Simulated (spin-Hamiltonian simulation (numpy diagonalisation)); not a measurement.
# O₂⁻: resonance fields against angle

Each point is a computed resonance of the superoxide ion O₂⁻ at 9.5 GHz for one direction of the field in the zx plane; larger points absorb more strongly. Spin S = 1/2; g = 1.9719, 1.9751 and 2.2244 along x, y and z. Nuclei are left out.

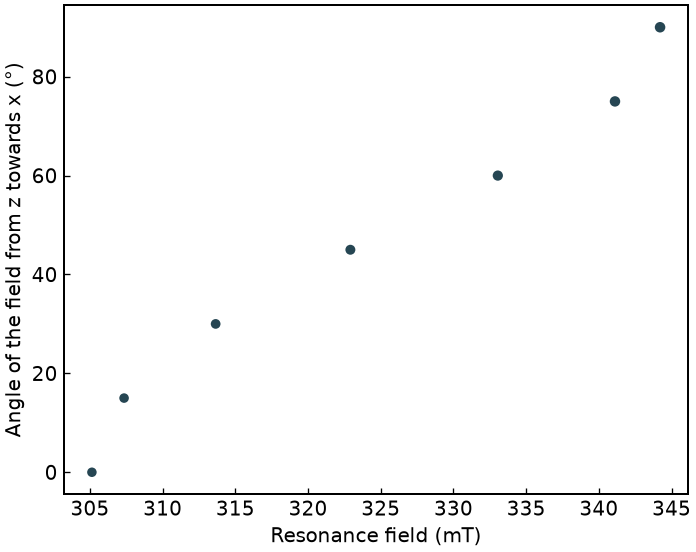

A spin 1/2 has one line at each angle. It sits at 305.1 mT with the field along z and at 344.2 mT along x, which gives g = 2.224 and 1.972 by hν = g μ_B B. In between g follows g² = gz² cos²θ + gx² sin²θ.
